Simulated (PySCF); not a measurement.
The calculation's input:

```
{"job": {"kind": "uv", "xc": "B3LYP", "basis": "def2-SVPD", "nstates": 8, "ntriplets": 3}, "charge": 0, "multiplicity": 1}
C      3.361262    -0.495585     0.424980
C      2.195313    -0.782111     0.366813
Si     0.401693    -1.226009     0.306983
O     -0.241915    -0.841034    -1.145707
Si    -1.223491     0.468368    -1.312859
C     -0.938771     1.218408     0.424831
C     -0.581972     0.058806     1.344978
Br    -2.239422    -0.847883     1.912298
H      4.382277    -0.244519     0.470060
H      0.083889    -2.615287     0.581946
H     -0.653114     1.265927    -2.386068
H     -2.576780    -0.029087    -1.516033
H     -0.075804     1.890341     0.390524
H     -1.775123     1.798213     0.817650
H     -0.122455     0.389441     2.276070
```

Launched as:

```sh
OMP_NUM_THREADS=1 python probes_run.py task.json out
```

Geometry: GFN2-xTB.

Method: B3LYP/def2-SVPD, SCF density, gas phase in PySCF.

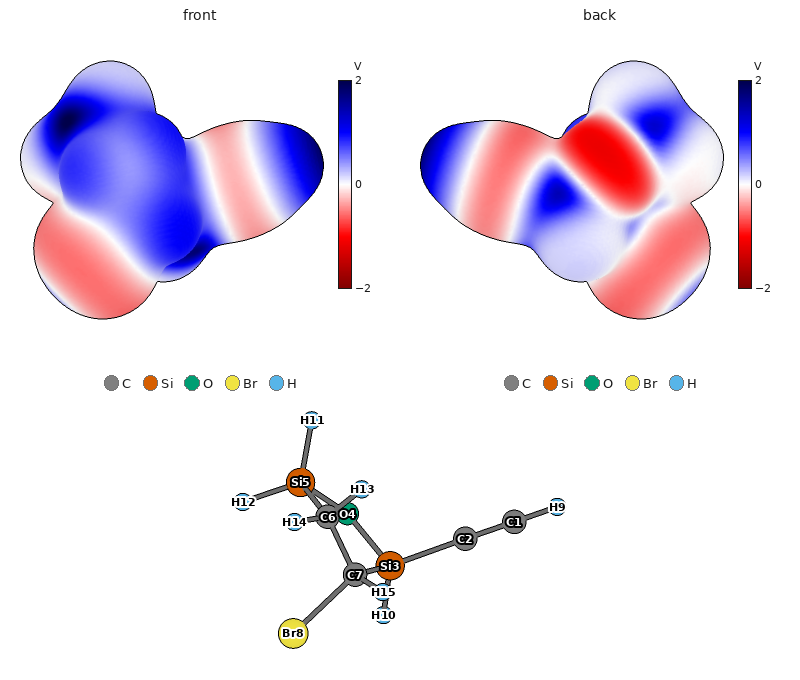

C4H7BrOSi2. The molecular electrostatic potential painted on the density surface at 0.002 e/bohr³, seen from the front and from behind; the colour scale runs from red (negative) to blue (positive). The bare structure is drawn below in the same view.

Which sites attract a positive test charge, and which a negative one?

A positive charge is drawn to the negative regions and a negative charge to the positive ones. The most negative region (about −1.1 V) lies over O4, the most positive (about +1.8 V) over Si5 and H9. Br8 shows a σ-hole: about +0.5 V at the tip opposite its bond, against about −0.5 V on its flanks. O4 is a likely acceptor of a hydrogen bond.

The TDDFT B3LYP/def2-SVPD run behind this (15 atoms in its input) took 85 s of wall time on one thread of AMD EPYC 7R43, with a peak memory of 1.1 GiB. The host was shared, so the time is rough.
